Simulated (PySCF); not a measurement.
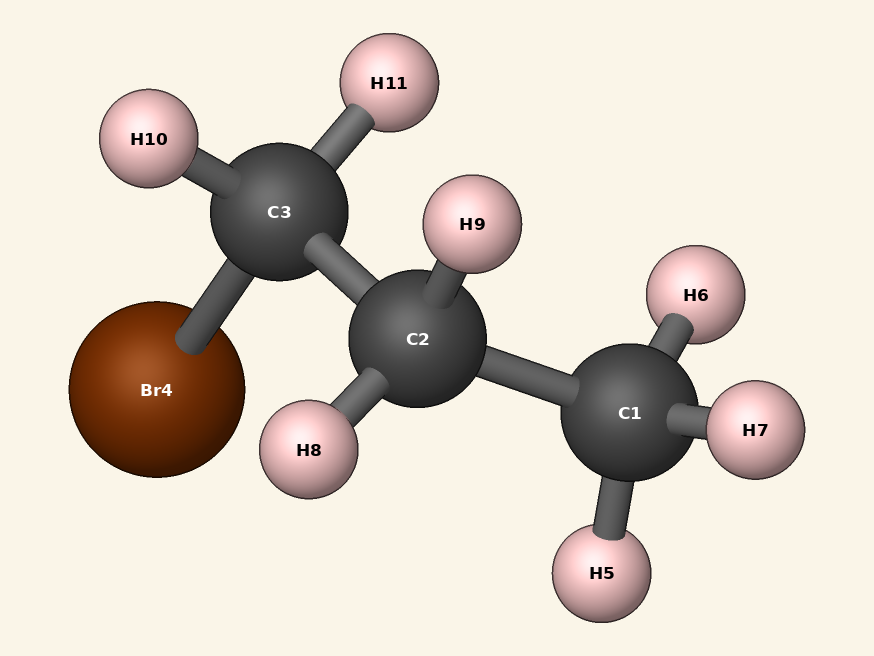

The questions are on isotropic NMR shieldings of the H atoms. Geometry: a frame of a GFN2-xTB molecular-dynamics simulation, not a minimum. Level of theory: GIAO PBE0/pcSseg-1 NMR shielding, non-relativistic, gas phase (PySCF 2.14.0).

Question: Which H atom is the most shielded (lowest chemical shift)?

Answer: H6 (31.33 ppm).

Question: Which H atom is the least shielded (highest chemical shift)?

Answer: H11 (27.91 ppm).

Question: How wide is the range of H shifts?

Answer: 3.42 ppm.

Give the isotropic NMR shieldings of the H atoms atom by atom.

```csv
atom,σ (ppm)
H5,29.33
H6,31.33
H7,31.23
H8,30.43
H9,29.97
H10,28.30
H11,27.91
```

Timing: the PBE0/pcSseg-1 NMR shielding run behind this (11 atoms in its input) needed 28 s on one thread (processor not recorded).
